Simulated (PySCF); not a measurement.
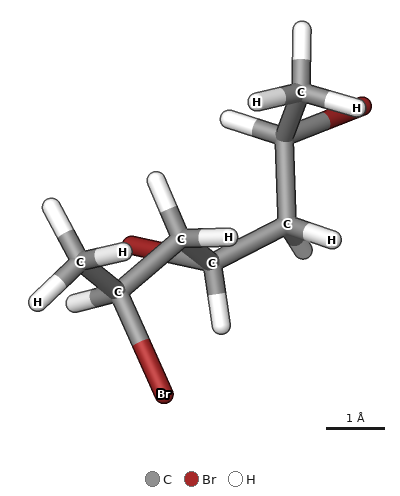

**Figure 1.** The structure (stick view, seen at a tilt).

**NMR shielding calculation, with input and output: C₇H₁₃Br₃**

- system: C₇H₁₃Br₃
- method: GIAO PBE0/6-31G* NMR shielding, non-relativistic, gas phase (PySCF 2.14.0)

The geometry comes from this level: GFN2-xTB. Figures and captions count atoms from 1; the log counts them from 0 in places.

Input:
```
{"job": {"xc": "PBE0", "basis": "6-31G*", "kind": "nmr", "pop": false}, "charge": 0, "multiplicity": 1}
C     -2.195723     0.068429     1.506253
C     -2.389065    -0.047830     0.005982
Br    -4.284698     0.408319    -0.384019
C     -1.496090     0.865389    -0.832284
C     -0.125454     0.300163    -1.196998
Br    -0.354086    -1.324372    -2.313312
C      0.793500    -0.028667    -0.029328
C      2.238776    -0.258077    -0.453906
C      3.102617    -0.763774     0.684464
Br     2.999343     1.446278    -1.126448
H     -2.337319     1.098442     1.829659
H     -1.200316    -0.254657     1.800049
H     -2.920345    -0.554554     2.027094
H     -2.294943    -1.084899    -0.324557
H     -1.346628     1.813599    -0.306929
H     -2.006483     1.092802    -1.771992
H      0.366085     1.016315    -1.861560
H      0.757345     0.796297     0.688178
H      0.449078    -0.938068     0.470529
H      2.288078    -0.940649    -1.305455
H      3.076355    -0.072728     1.525282
H      4.135299    -0.875753     0.361893
H      2.739920    -1.735022     1.017482
```

The first line tells a small driver script what to run in PySCF; the rest is the geometry in Å.

Run as:
```bash
OMP_NUM_THREADS=1 python <driver script> task.json out
```

Output:
```
coarse grid: 90392 points
cycle   1  E = -7994.8577722531  dE = -2.292e+00  |g| = 4.261e-01  |ddm| = 4.299e+00
cycle   2  E = -7994.8603210557  dE = -2.549e-03  |g| = 4.297e-01  |ddm| = 9.600e-01
cycle   3  E = -7994.9068415830  dE = -4.652e-02  |g| = 8.920e-02  |ddm| = 4.886e-01
cycle   4  E = -7994.9083943936  dE = -1.553e-03  |g| = 3.092e-02  |ddm| = 1.171e-01
cycle   5  E = -7994.9086445029  dE = -2.501e-04  |g| = 7.095e-03  |ddm| = 4.626e-02
cycle   6  E = -7994.9086594615  dE = -1.496e-05  |g| = 1.715e-03  |ddm| = 1.222e-02
cycle   7  E = -7994.9086600960  dE = -6.345e-07  |g| = 3.770e-04  |ddm| = 2.522e-03
final grid: 187520 points
cycle   8  E = -7994.9087185059  dE = -8.829e-08  |g| = 5.810e-04  |ddm| = 2.605e-03
cycle   9  E = -7994.9087183885  dE =  1.174e-07  |g| = 8.873e-04  |ddm| = 1.569e-03
cycle  10  E = -7994.9087185940  dE = -2.055e-07  |g| = 3.432e-05  |ddm| = 9.503e-04
cycle  11  E = -7994.9087185942  dE = -1.819e-10  |g| = 6.824e-06  |ddm| = 3.897e-05
```

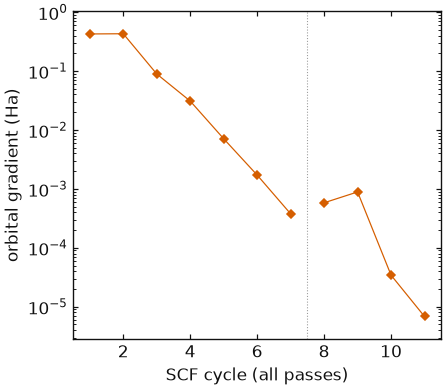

**Figure 2.** Convergence of the self-consistent field: orbital gradient against the SCF cycle. The dotted line marks the change from a coarse to the final integration grid. The first 7 cycles use a coarse grid, the final grid takes over at cycle 8, and the field converges after 11 cycles in all.

```
converged SCF energy = -7994.9087185942

GIAO shielding tensors (ppm)
atom      isotropic    diamagn.    paramagn.     s11        s22        s33       span
  0 C      167.253     248.545     -81.291    148.363    162.906    190.491     42.128
  1 C      139.949     243.409    -103.460    103.571    136.379    179.895     76.324
  2 Br    2098.832    3118.487   -1019.655   1361.818   1952.953   2981.724   1619.906
  3 C      145.953     243.993     -98.040    136.217    138.655    162.987     26.771
  4 C      132.296     243.242    -110.945     94.928    138.415    163.546     68.618
  5 Br    2300.377    3121.654    -821.277   1767.492   2150.188   2983.452   1215.960
  6 C      144.990     249.331    -104.341    134.377    143.202    157.392     23.015
  7 C      136.502     243.377    -106.875     97.601    139.640    172.266     74.665
  8 C      168.965     247.392     -78.427    146.436    165.703    194.757     48.322
  9 Br    2243.389    3120.884    -877.494   1807.252   1929.879   2993.037   1185.785
 10 H       30.767      30.018       0.749     27.485     29.291     35.526      8.040
 11 H       30.958      31.156      -0.198     24.325     31.984     36.565     12.240
 12 H       30.537      29.492       1.045     25.126     29.430     37.055     11.928
 13 H       27.438      28.671      -1.233     22.572     25.154     34.589     12.017
 14 H       30.057      30.323      -0.266     25.552     31.543     33.076      7.524
 15 H       29.408      29.853      -0.445     22.890     31.291     34.043     11.153
 16 H       27.599      29.725      -2.126     22.935     25.979     33.883     10.947
 17 H       30.391      32.482      -2.092     24.738     32.902     33.533      8.795
 18 H       30.222      32.793      -2.571     25.342     31.528     33.795      8.453
 19 H       27.837      29.321      -1.484     23.414     27.178     32.918      9.505
 20 H       30.766      29.147       1.619     27.658     28.548     36.091      8.432
 21 H       30.512      28.415       2.097     25.111     28.924     37.501     12.390
 22 H       31.099      29.152       1.948     25.799     29.280     38.219     12.420
```

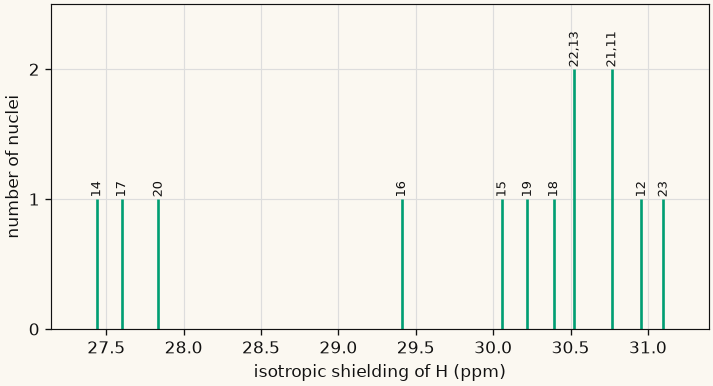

**Figure 3.** Isotropic shieldings of the hydrogen nuclei in this fixed geometry, labelled by atom number; shielding grows to the right, so chemical shift grows to the left. The least shielded is H14 (27.4 ppm), the most shielded H23 (31.1 ppm).

Summary:

- outcome: converged
- total energy: −7994.908719 hartree
- HOMO: −7.75 eV
- LUMO: −0.28 eV
- dipole moment: 3.16 D
- isotropic shielding, C: 132.3 to 169.0 ppm
- isotropic shielding, Br: 2098.8 to 2300.4 ppm
- isotropic shielding, H: 27.4 to 31.1 ppm
- hardware: 1 CPU thread, shared host
- wall time: 62 s
- peak memory: 1.6 GiB

Remarks:

Spin–orbit coupling is left out, which matters for the heavy atoms.

Hardware used: one thread of Arm Neoverse V2. The machine was shared with other jobs.
